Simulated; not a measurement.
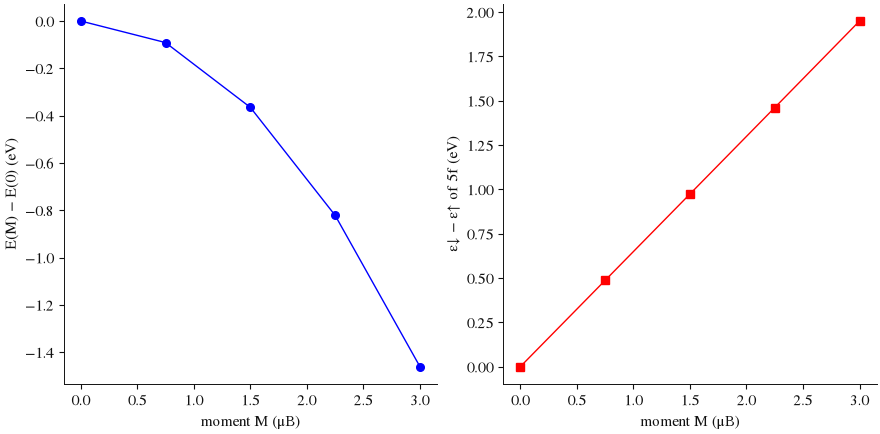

For Es⁺ in [Rn] 5f11 7s1, the spin moment of the 5f shell is fixed at a series of values. Method: non-relativistic Kohn-Sham, TPSS, spin-polarised, spherical densities, point nucleus; computed with the in-house radial solver. The plot shows the energy and the exchange splitting.

**What is the spin-polarisation energy, and which exchange integral follows?**

The energy falls with the moment, to −1.46 eV at M = 3 μB, the largest moment run, in line with Hund's first rule (at fractional spins the functional's fractional-spin error adds to the fall). A fit E = −I M²/4 gives an exchange integral I of about 0.65 eV, and the exchange splitting grows nearly in proportion to M, to 1.95 eV (0.65 eV per μB).

Time and hardware: 5 timed runs behind this took 0.4 to 0.41 s of wall time each (median 0.4 s), on one thread (processor not recorded).
